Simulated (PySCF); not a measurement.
NMR shielding calculation of CH$_{2}$Br$_{2}$

The run: NMR shielding calculation of CH$_{2}$Br$_{2}$ (dibromomethane). Method and program: GIAO KT2/pcSseg-1 NMR shielding, non-relativistic, gas phase (PySCF 2.14.0).

The geometry comes from this level: GFN2-xTB, MD frame at 9424.5 fs, 300 K. Figures and captions count atoms from 1; the log counts them from 0 in places.

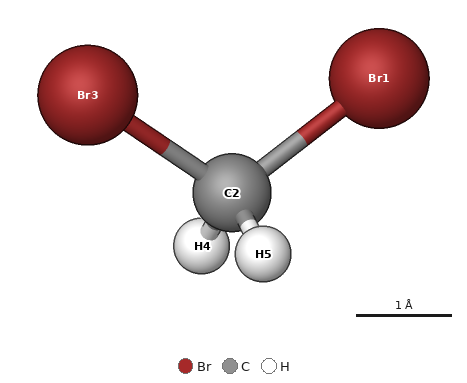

**Figure 1.** The structure (ball-and-stick view, seen at a tilt; atoms are numbered from 1 in the order of the input). Bond lengths as drawn: Br–C 1.97 to 2.01 Å and C–H 1.03 to 1.11 Å.

## Input file
```
{"job": {"kind": "nmr", "xc": "KT2", "basis": "pcSseg-1", "pop": false}, "charge": 0, "multiplicity": 1}
Br     2.147135     4.296886    -4.591747
C      2.712309     3.901876    -2.703269
Br     1.154651     3.582703    -1.543570
H      3.381660     3.018985    -2.679102
H      3.204017     4.736869    -2.362438
```

The first line tells a small driver script what to run in PySCF; the rest is the geometry in Å.

Machine: 1 CPU thread, shared host.

Command:
```bash
OMP_NUM_THREADS=1 python <driver script> task.json out
```

## The program's output
```
coarse grid: 24792 points
cycle   1  E = -5207.2405541359  dE = -2.255e+00  |g| = 6.538e-01  |ddm| = 2.126e+00
cycle   2  E = -5207.2412636686  dE = -7.095e-04  |g| = 2.030e-01  |ddm| = 3.450e-01
cycle   3  E = -5207.2305750043  dE =  1.069e-02  |g| = 2.469e-01  |ddm| = 3.767e-01
cycle   4  E = -5207.2486685621  dE = -1.809e-02  |g| = 3.755e-02  |ddm| = 2.354e-01
cycle   5  E = -5207.2488443802  dE = -1.758e-04  |g| = 4.015e-03  |ddm| = 2.030e-02
cycle   6  E = -5207.2488475055  dE = -3.125e-06  |g| = 1.123e-03  |ddm| = 6.047e-03
final grid: 48104 points
cycle   7  E = -5207.2488063505  dE =  5.164e-07  |g| = 1.901e-03  |ddm| = 3.769e-03
cycle   8  E = -5207.2488042954  dE =  2.055e-06  |g| = 3.485e-03  |ddm| = 6.089e-03
cycle   9  E = -5207.2488070869  dE = -2.792e-06  |g| = 5.190e-04  |ddm| = 3.799e-03
cycle  10  E = -5207.2488071591  dE = -7.217e-08  |g| = 3.924e-05  |ddm| = 5.068e-04
cycle  11  E = -5207.2488071595  dE = -3.802e-10  |g| = 8.137e-06  |ddm| = 5.409e-05
```

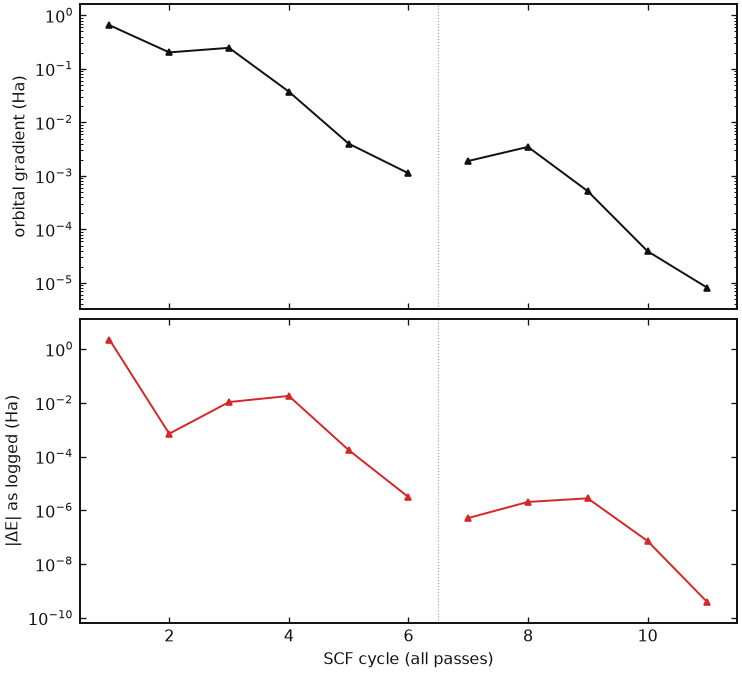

**Figure 2.** Convergence of the self-consistent field: orbital gradient and size of the energy change against the SCF cycle. The dotted line marks the change from a coarse to the final integration grid. The first 6 cycles use a coarse grid, the final grid takes over at cycle 7, and the field converges after 11 cycles in all.

```
converged SCF energy = -5207.2488071595

GIAO shielding tensors (ppm)
atom      isotropic    diamagn.    paramagn.     s11        s22        s33       span
  0 Br    1784.067    3123.246   -1339.179    887.486   1547.081   2917.635   2030.149
  1 C      109.105     242.800    -133.695     40.423    134.471    152.420    111.996
  2 Br    1868.561    3128.772   -1260.211   1060.546   1672.924   2872.215   1811.669
  3 H       25.253      27.862      -2.609     16.802     26.789     32.169     15.367
  4 H       26.548      27.273      -0.725     17.500     29.244     32.899     15.399
```

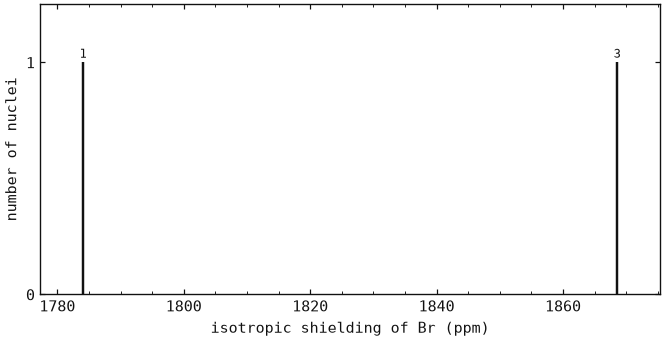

**Figure 3.** Isotropic shieldings of the bromine nuclei in this fixed geometry, labelled by atom number; shielding grows to the right, so chemical shift grows to the left. The least shielded is Br1 (1784.1 ppm), the most shielded Br3 (1868.6 ppm).

## Key numbers

- outcome: converged
- total energy: −5207.248807 hartree
- HOMO: −6.90 eV
- LUMO: −2.55 eV
- dipole moment: 1.56 D
- isotropic shielding, Br: 1784.1 to 1868.6 ppm
- isotropic shielding, C: 109.1 ppm
- isotropic shielding, H: 25.3 to 26.5 ppm
- wall time: 6.2 s
- peak memory: 0.51 GiB

Spin–orbit coupling is left out, which matters for the heavy atoms.

Hardware: one thread of Arm Neoverse V2. The machine was shared with other jobs.
